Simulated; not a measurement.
# States layer by layer in 2H-ZrCl₂ bilayer, 2H (AA')

The density of states of 2H-ZrCl₂ bilayer, 2H (AA'), projected onto the atoms of each layer (PBE-D3(BJ), 24 × 24 k-points in the plane). Symbols along the top name the layers, the dashed line is the valence edge. The brightest or darkest 1 % of values share one colour.

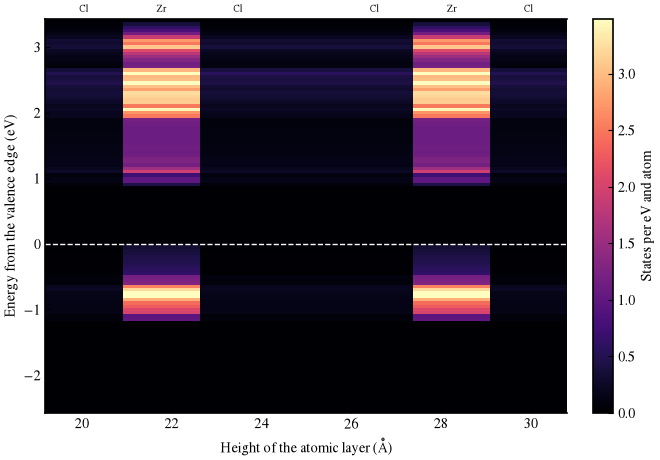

On this mesh of k-points the gap is 0.88 eV, and no layer has states in it. In the top 1 eV of the valence band the Zr layers at 21.8 and 28.2 Å have the most states per atom (1.35 per eV), in the lowest 1 eV of the conduction band the Zr layers at 21.8 and 28.2 Å (1.08). Whether such a sheet can be made isn't tested here.

Unless a measurement is named, the values are calculated.

The run (SCF, bands and DOS, PBE-D3(BJ), ZrCl2, 6 atoms, k-mesh 24×24×1, cutoff 420 eV) took 31 s on 4 threads of Arm Neoverse V1, shared host.
